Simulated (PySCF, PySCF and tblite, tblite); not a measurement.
# C7H9FO: conformers and averaged spectra

Aim: find the conformers of C7H9FO (`C[C@@H](F)Cc1ccco1`), weigh them, and average their properties.

Programs: PySCF 2.14.0 with density-fitted response routines of our own, and tblite 0.8.0. All values are computed, except where a source is named. Atoms count from 0 throughout.

### Step 1. The molecule as given

18 atoms, charge 0, multiplicity 1; geometry from: MMFF94s geometry.

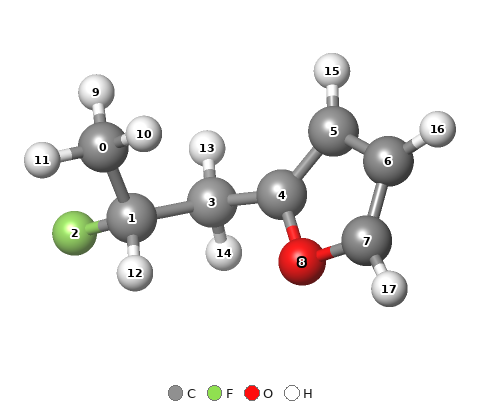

The starting geometry (carbon grey, fluorine green, oxygen red, hydrogen white), atoms numbered.

### Step 2. GFN2-xTB relaxation, conformer 1

Job settings and geometry (Å):

```
{"job": {"xc": "GFN2-xTB", "basis": "xTB", "kind": "relax"}, "charge": 0, "multiplicity": 1}
C     -1.975000     0.805500     0.731300
C     -1.755100    -0.541000     0.072000
F     -2.918700    -0.930600    -0.496000
C     -0.682300    -0.515000    -1.015700
C      0.677700    -0.256100    -0.472200
C      1.573200     0.775400    -0.658200
C      2.715700     0.451400     0.118200
C      2.443500    -0.754700     0.721700
O      1.207600    -1.197100     0.358300
H     -2.258900     1.557100    -0.013900
H     -1.104300     1.155200     1.274600
H     -2.824000     0.742100     1.437400
H     -1.520400    -1.289700     0.859200
H     -0.942100     0.220600    -1.771300
H     -0.685100    -1.480300    -1.523900
H      1.429300     1.655300    -1.257200
H      3.627300     1.022200     0.236300
H      2.982600    -1.413800     1.387600
```

Launch:

```
$ OMP_NUM_THREADS=1 python ens_run.py task.json out
```

The driver reads the study from task.json and runs its stages one after another.

Standard output:

```text
step      E/eV     max force
  0    -771.98232    1.120
  1    -772.03783    0.443
  2    -772.04804    0.217
  3    -772.05300    0.138
  4    -772.05584    0.104
  5    -772.05785    0.125
  6    -772.05938    0.089
  7    -772.06032    0.066
  8    -772.06091    0.057
  9    -772.06137    0.060
 10    -772.06175    0.062
 11    -772.06208    0.048
 12    -772.06243    0.066
 13    -772.06283    0.074
 14    -772.06323    0.050
 15    -772.06351    0.043
 16    -772.06369    0.033
 17    -772.06369    0.033
 18    -772.06376    0.028
 19    -772.06400    0.021
 20    -772.06405    0.022
 21    -772.06416    0.023
 22    -772.06422    0.021
 23    -772.06428    0.020
 24    -772.06434    0.021
 25    -772.06440    0.017
 26    -772.06446    0.019
 27    -772.06453    0.021
 28    -772.06461    0.023
 29    -772.06469    0.024
 30    -772.06478    0.024
 31    -772.06490    0.030
 32    -772.06505    0.034
 33    -772.06517    0.031
 34    -772.06525    0.022
 35    -772.06530    0.023
 36    -772.06537    0.021
 37    -772.06546    0.024
 38    -772.06556    0.023
 39    -772.06567    0.024
 40    -772.06576    0.021
 41    -772.06582    0.019
 42    -772.06587    0.016
 43    -772.06593    0.018
 44    -772.06599    0.022
 45    -772.06606    0.020
 46    -772.06611    0.016
 47    -772.06615    0.015
 48    -772.06618    0.013
 49    -772.06621    0.017
 50    -772.06624    0.019
 51    -772.06627    0.013
 52    -772.06629    0.008
 53    -772.06630    0.005
 54    -772.06630    0.005
 55    -772.06630    0.005
 56    -772.06631    0.005
 57    -772.06631    0.005
 58    -772.06631    0.005
 59    -772.06632    0.006
 60    -772.06632    0.007
 61    -772.06633    0.006
 62    -772.06633    0.007
 63    -772.06634    0.008
 64    -772.06634    0.007
 65    -772.06635    0.006
 66    -772.06636    0.006
 67    -772.06636    0.007
 68    -772.06637    0.008
 69    -772.06639    0.011
 70    -772.06640    0.012
 71    -772.06642    0.007
 72    -772.06643    0.007
 73    -772.06644    0.008
 74    -772.06645    0.010
 75    -772.06646    0.009
 76    -772.06647    0.007
 77    -772.06647    0.007
 78    -772.06648    0.006
 79    -772.06648    0.006
 80    -772.06649    0.004
```

It took 0.44 s on 1 thread of Arm Neoverse V1, shared host.

Relaxing gained 0.084 eV and moved the atoms by 0.07 Å on average (rms).

**GFN2-xTB relaxation, conformer 2**

Job settings and geometry (Å):

```
{"job": {"xc": "GFN2-xTB", "basis": "xTB", "kind": "relax"}, "charge": 0, "multiplicity": 1}
C     -2.188100     0.426000     0.849000
C     -1.576000    -0.876200     0.390000
F     -2.566400    -1.672700    -0.085500
C     -0.531100    -0.708200    -0.712000
C      0.735400    -0.124300    -0.201500
C      1.893300    -0.659900     0.302200
C      2.747800     0.439000     0.591900
C      2.057100     1.571100     0.242600
O      0.833700     1.233100    -0.250800
H     -2.657100     0.951700     0.008000
H     -1.467000     1.088300     1.319000
H     -3.000500     0.228800     1.572700
H     -1.152600    -1.404100     1.273200
H     -0.936600    -0.114100    -1.525600
H     -0.322800    -1.691600    -1.137000
H      2.105000    -1.709000     0.461900
H      3.745600     0.409900     1.014300
H      2.271500     2.618600     0.266500
```

Standard output:

```text
step      E/eV     max force
  0    -771.97744    1.031
  1    -772.02765    0.393
  2    -772.03760    0.213
  3    -772.04378    0.159
  4    -772.04676    0.132
  5    -772.04913    0.114
  6    -772.05042    0.082
  7    -772.05128    0.065
  8    -772.05193    0.071
  9    -772.05251    0.056
 10    -772.05306    0.061
 11    -772.05358    0.051
 12    -772.05412    0.075
 13    -772.05465    0.082
 14    -772.05509    0.048
 15    -772.05539    0.044
 16    -772.05559    0.031
 17    -772.05559    0.031
 18    -772.05567    0.028
 19    -772.05585    0.019
 20    -772.05589    0.018
 21    -772.05598    0.022
 22    -772.05603    0.022
 23    -772.05610    0.021
 24    -772.05616    0.022
 25    -772.05623    0.021
 26    -772.05630    0.024
 27    -772.05639    0.026
 28    -772.05649    0.029
 29    -772.05661    0.030
 30    -772.05675    0.039
 31    -772.05690    0.037
 32    -772.05707    0.031
 33    -772.05726    0.033
 34    -772.05740    0.024
 35    -772.05749    0.019
 36    -772.05756    0.022
 37    -772.05763    0.027
 38    -772.05771    0.031
 39    -772.05780    0.025
 40    -772.05787    0.018
 41    -772.05792    0.018
 42    -772.05796    0.015
 43    -772.05798    0.012
 44    -772.05800    0.011
 45    -772.05803    0.013
 46    -772.05804    0.011
 47    -772.05806    0.008
 48    -772.05806    0.007
 49    -772.05807    0.007
 50    -772.05808    0.007
 51    -772.05808    0.006
 52    -772.05809    0.006
 53    -772.05809    0.004
 54    -772.05809    0.004
```

Wall time 0.3 s (1 thread of Arm Neoverse V1, shared host).

Gain 0.081 eV; displacement 0.06 Å root mean square.

### Step 3. GFN2-xTB relaxation, conformer 3

Job settings and geometry (Å):

```
{"job": {"xc": "GFN2-xTB", "basis": "xTB", "kind": "relax"}, "charge": 0, "multiplicity": 1}
C     -2.902200    -0.246400     0.204300
C     -1.467800    -0.281800     0.651900
F     -1.233300    -1.523100     1.209500
C     -0.498400    -0.077200    -0.511300
C      0.891600     0.122700    -0.014600
C      1.898400    -0.732400     0.358500
C      3.001700     0.088800     0.718400
C      2.595700     1.389100     0.540600
O      1.314100     1.414800     0.086400
H     -3.110000    -1.021200    -0.537400
H     -3.168700     0.728400    -0.225300
H     -3.581400    -0.441700     1.052800
H     -1.306000     0.457300     1.461200
H     -0.799000     0.780200    -1.105400
H     -0.521700    -0.954100    -1.157100
H      1.845200    -1.810400     0.394900
H      3.972600    -0.228200     1.079700
H      3.060600     2.341500     0.673100
```

Standard output:

```text
step      E/eV     max force
  0    -771.97351    1.196
  1    -772.01210    0.412
  2    -772.02139    0.199
  3    -772.02626    0.122
  4    -772.02858    0.119
  5    -772.03030    0.104
  6    -772.03134    0.073
  7    -772.03197    0.059
  8    -772.03236    0.059
  9    -772.03264    0.046
 10    -772.03286    0.042
 11    -772.03307    0.033
 12    -772.03307    0.033
 13    -772.03317    0.030
 14    -772.03335    0.026
 15    -772.03342    0.025
 16    -772.03358    0.025
 17    -772.03371    0.028
 18    -772.03386    0.038
 19    -772.03400    0.032
 20    -772.03414    0.031
 21    -772.03427    0.027
 22    -772.03441    0.033
 23    -772.03454    0.036
 24    -772.03466    0.023
 25    -772.03473    0.023
 26    -772.03478    0.019
 27    -772.03484    0.023
 28    -772.03492    0.024
 29    -772.03502    0.029
 30    -772.03514    0.034
 31    -772.03527    0.035
 32    -772.03542    0.025
 33    -772.03553    0.023
 34    -772.03561    0.020
 35    -772.03569    0.022
 36    -772.03578    0.030
 37    -772.03589    0.033
 38    -772.03599    0.021
 39    -772.03606    0.021
 40    -772.03612    0.019
 41    -772.03619    0.025
 42    -772.03625    0.021
 43    -772.03629    0.014
 44    -772.03631    0.012
 45    -772.03633    0.011
 46    -772.03634    0.011
 47    -772.03635    0.008
 48    -772.03636    0.009
 49    -772.03637    0.009
 50    -772.03639    0.016
 51    -772.03642    0.018
 52    -772.03645    0.014
 53    -772.03648    0.011
 54    -772.03650    0.010
 55    -772.03652    0.015
 56    -772.03656    0.020
 57    -772.03661    0.020
 58    -772.03667    0.017
 59    -772.03672    0.022
 60    -772.03676    0.027
 61    -772.03682    0.027
 62    -772.03691    0.027
 63    -772.03703    0.032
 64    -772.03712    0.023
 65    -772.03719    0.017
 66    -772.03724    0.014
 67    -772.03727    0.013
 68    -772.03729    0.012
 69    -772.03731    0.010
 70    -772.03733    0.011
 71    -772.03735    0.010
 72    -772.03736    0.006
 73    -772.03736    0.005
 74    -772.03737    0.005
 75    -772.03737    0.005
 76    -772.03738    0.004
```

It took 0.45 s on 1 thread of Arm Neoverse V1, shared host.

The energy fell by 0.064 eV, and the atoms moved 0.09 Å (root mean square).

GFN2-xTB relaxation, conformer 4:

Job settings and geometry (Å):

```
{"job": {"xc": "GFN2-xTB", "basis": "xTB", "kind": "relax"}, "charge": 0, "multiplicity": 1}
C     -1.717100     0.882300     0.933000
C     -1.874100    -0.041800    -0.267500
F     -1.867100     0.700200    -1.393400
C     -0.784200    -1.107800    -0.371400
C      0.589800    -0.556500    -0.424200
C      1.295900     0.100000    -1.418100
C      2.574700     0.386800    -0.869600
C      2.565200    -0.113300     0.418500
O      1.363200    -0.693300     0.688200
H     -0.832600     1.505000     0.855200
H     -1.690100     0.325000     1.872200
H     -2.581200     1.569100     0.974500
H     -2.849900    -0.540900    -0.195100
H     -0.952900    -1.708700    -1.271800
H     -0.864800    -1.792900     0.491000
H      0.933800     0.349900    -2.390900
H      3.401200     0.895300    -1.338900
H      3.281600    -0.152000     1.216500
```

Standard output:

```text
step      E/eV     max force
  0    -771.94662    1.153
  1    -772.00779    0.560
  2    -772.01964    0.201
  3    -772.02350    0.131
  4    -772.02712    0.135
  5    -772.02875    0.120
  6    -772.03079    0.099
  7    -772.03190    0.089
  8    -772.03266    0.064
  9    -772.03322    0.061
 10    -772.03377    0.057
 11    -772.03428    0.051
 12    -772.03477    0.060
 13    -772.03535    0.075
 14    -772.03594    0.059
 15    -772.03635    0.035
 16    -772.03635    0.035
 17    -772.03648    0.031
 18    -772.03671    0.042
 19    -772.03682    0.036
 20    -772.03703    0.030
 21    -772.03717    0.033
 22    -772.03728    0.036
 23    -772.03738    0.036
 24    -772.03750    0.030
 25    -772.03766    0.033
 26    -772.03783    0.038
 27    -772.03801    0.044
 28    -772.03822    0.045
 29    -772.03848    0.044
 30    -772.03881    0.045
 31    -772.03919    0.043
 32    -772.03957    0.043
 33    -772.03989    0.035
 34    -772.04012    0.030
 35    -772.04029    0.034
 36    -772.04043    0.026
 37    -772.04056    0.027
 38    -772.04067    0.024
 39    -772.04075    0.023
 40    -772.04081    0.018
 41    -772.04086    0.019
 42    -772.04092    0.017
 43    -772.04096    0.014
 44    -772.04099    0.012
 45    -772.04101    0.009
 46    -772.04103    0.009
 47    -772.04104    0.008
 48    -772.04105    0.007
 49    -772.04105    0.006
 50    -772.04106    0.007
 51    -772.04107    0.007
 52    -772.04108    0.005
 53    -772.04108    0.004
```

Run time: 0.31 s. Hardware: 1 thread of Arm Neoverse V1, shared host.

Gain 0.094 eV; displacement 0.07 Å root mean square.

### Step 4. GFN2-xTB relaxation, conformer 5

Job settings and geometry (Å):

```
{"job": {"xc": "GFN2-xTB", "basis": "xTB", "kind": "relax"}, "charge": 0, "multiplicity": 1}
C      2.890300     0.374600    -0.339600
C      1.376300     0.618700    -0.366000
F      1.067700     1.088800    -1.588700
C      0.605200    -0.668100    -0.105400
C     -0.841100    -0.418400     0.141600
C     -1.567300     0.034500     1.216800
C     -2.917300     0.065100     0.808000
C     -2.929200    -0.375000    -0.485800
O     -1.673900    -0.681100    -0.906300
H      3.407500     1.306000    -0.564700
H      3.165800    -0.354200    -1.104500
H      3.214000     0.013200     0.639500
H      1.118200     1.391400     0.382900
H      1.014200    -1.186800     0.783100
H      0.720400    -1.346600    -0.947400
H     -1.164400     0.314000     2.196500
H     -3.776200     0.368100     1.396100
H     -3.718900    -0.537800    -1.220400
```

Standard output:

```text
step      E/eV     max force
  0    -771.90964    1.462
  1    -771.98128    0.503
  2    -771.99234    0.269
  3    -771.99797    0.189
  4    -772.00073    0.107
  5    -772.00227    0.109
  6    -772.00344    0.084
  7    -772.00421    0.077
  8    -772.00475    0.073
  9    -772.00520    0.064
 10    -772.00559    0.052
 11    -772.00589    0.042
 12    -772.00615    0.049
 13    -772.00648    0.065
 14    -772.00689    0.056
 15    -772.00730    0.048
 16    -772.00759    0.038
 17    -772.00759    0.038
 18    -772.00770    0.029
 19    -772.00791    0.021
 20    -772.00795    0.020
 21    -772.00808    0.018
 22    -772.00815    0.020
 23    -772.00822    0.020
 24    -772.00827    0.020
 25    -772.00832    0.019
 26    -772.00839    0.021
 27    -772.00847    0.027
 28    -772.00856    0.023
 29    -772.00867    0.026
 30    -772.00880    0.030
 31    -772.00898    0.037
 32    -772.00920    0.048
 33    -772.00940    0.037
 34    -772.00953    0.024
 35    -772.00964    0.023
 36    -772.00974    0.022
 37    -772.00982    0.021
 38    -772.00987    0.013
 39    -772.00990    0.012
 40    -772.00992    0.013
 41    -772.00994    0.010
 42    -772.00996    0.009
 43    -772.00997    0.009
 44    -772.00999    0.011
 45    -772.01001    0.012
 46    -772.01002    0.009
 47    -772.01004    0.010
 48    -772.01005    0.010
 49    -772.01007    0.017
 50    -772.01010    0.019
 51    -772.01012    0.014
 52    -772.01014    0.009
 53    -772.01016    0.009
 54    -772.01017    0.010
 55    -772.01019    0.011
 56    -772.01021    0.010
 57    -772.01023    0.011
 58    -772.01025    0.015
 59    -772.01029    0.020
 60    -772.01033    0.021
 61    -772.01038    0.019
 62    -772.01044    0.019
 63    -772.01051    0.021
 64    -772.01060    0.030
 65    -772.01072    0.035
 66    -772.01082    0.027
 67    -772.01091    0.021
 68    -772.01098    0.019
 69    -772.01104    0.021
 70    -772.01113    0.022
 71    -772.01121    0.024
 72    -772.01126    0.018
 73    -772.01129    0.016
 74    -772.01132    0.013
 75    -772.01133    0.011
 76    -772.01134    0.010
 77    -772.01135    0.008
 78    -772.01136    0.008
 79    -772.01136    0.006
 80    -772.01137    0.005
 81    -772.01137    0.004
```

It took 0.47 s on 1 thread of Arm Neoverse V1, shared host.

Gain 0.102 eV; displacement 0.11 Å root mean square.

**GFN2-xTB relaxation, conformer 6**

Job settings and geometry (Å):

```
{"job": {"xc": "GFN2-xTB", "basis": "xTB", "kind": "relax"}, "charge": 0, "multiplicity": 1}
C      1.980900     0.950000    -0.368400
C      1.801600    -0.331200     0.410400
F      1.676800    -0.024700     1.741100
C      0.639100    -1.206900    -0.039200
C     -0.680200    -0.530900    -0.000400
C     -1.452600     0.082600    -0.979000
C     -2.617400     0.544600    -0.328600
C     -2.485700     0.177200     0.997800
O     -1.316000    -0.487100     1.194100
H      2.874700     1.471900    -0.036400
H      1.136500     1.638200    -0.191000
H      2.049200     0.754600    -1.439200
H      2.724900    -0.918100     0.347300
H      0.590900    -2.094700     0.619900
H      0.830400    -1.573500    -1.043600
H     -1.196600     0.189800    -2.009600
H     -3.450900     1.076600    -0.756800
H     -3.114500     0.288100     1.869800
```

Standard output:

```text
step      E/eV     max force
  0    -771.91900    1.235
  1    -771.97130    0.564
  2    -771.98143    0.219
  3    -771.98478    0.130
  4    -771.98715    0.106
  5    -771.98841    0.093
  6    -771.98996    0.093
  7    -771.99082    0.071
  8    -771.99137    0.063
  9    -771.99182    0.057
 10    -771.99233    0.058
 11    -771.99286    0.055
 12    -771.99334    0.055
 13    -771.99391    0.075
 14    -771.99462    0.073
 15    -771.99533    0.065
 16    -771.99583    0.049
 17    -771.99614    0.051
 18    -771.99641    0.057
 19    -771.99674    0.048
 20    -771.99709    0.060
 21    -771.99741    0.061
 22    -771.99767    0.049
 23    -771.99789    0.041
 24    -771.99806    0.035
 25    -771.99806    0.035
 26    -771.99815    0.031
 27    -771.99840    0.026
 28    -771.99850    0.040
 29    -771.99875    0.055
 30    -771.99895    0.046
 31    -771.99915    0.031
 32    -771.99933    0.030
 33    -771.99950    0.033
 34    -771.99968    0.047
 35    -771.99988    0.037
 36    -772.00009    0.037
 37    -772.00028    0.030
 38    -772.00044    0.032
 39    -772.00058    0.032
 40    -772.00072    0.033
 41    -772.00084    0.030
 42    -772.00093    0.023
 43    -772.00102    0.024
 44    -772.00113    0.030
 45    -772.00127    0.034
 46    -772.00143    0.034
 47    -772.00159    0.033
 48    -772.00179    0.036
 49    -772.00204    0.042
 50    -772.00230    0.035
 51    -772.00250    0.030
 52    -772.00261    0.022
 53    -772.00268    0.017
 54    -772.00273    0.017
 55    -772.00277    0.014
 56    -772.00279    0.009
 57    -772.00281    0.008
 58    -772.00282    0.012
 59    -772.00284    0.016
 60    -772.00286    0.015
 61    -772.00289    0.014
 62    -772.00292    0.010
 63    -772.00293    0.009
 64    -772.00294    0.011
 65    -772.00296    0.009
 66    -772.00297    0.011
 67    -772.00299    0.009
 68    -772.00302    0.013
 69    -772.00305    0.014
 70    -772.00309    0.016
 71    -772.00314    0.017
 72    -772.00319    0.018
 73    -772.00326    0.023
 74    -772.00334    0.027
 75    -772.00346    0.028
 76    -772.00358    0.026
 77    -772.00369    0.023
 78    -772.00379    0.031
 79    -772.00390    0.033
 80    -772.00403    0.029
 81    -772.00416    0.028
 82    -772.00427    0.024
 83    -772.00435    0.020
 84    -772.00443    0.022
 85    -772.00452    0.023
 86    -772.00460    0.024
 87    -772.00468    0.021
 88    -772.00472    0.022
 89    -772.00477    0.015
 90    -772.00481    0.015
 91    -772.00485    0.013
 92    -772.00488    0.012
 93    -772.00490    0.009
 94    -772.00492    0.009
 95    -772.00493    0.008
 96    -772.00493    0.006
 97    -772.00494    0.006
 98    -772.00495    0.005
 99    -772.00495    0.005
100    -772.00495    0.004
101    -772.00496    0.004
102    -772.00496    0.004
```

Wall time 0.58 s (1 thread of Arm Neoverse V1, shared host).

The energy fell by 0.086 eV, and the atoms moved 0.15 Å (root mean square).

(Part 1 of 3 ends here.)
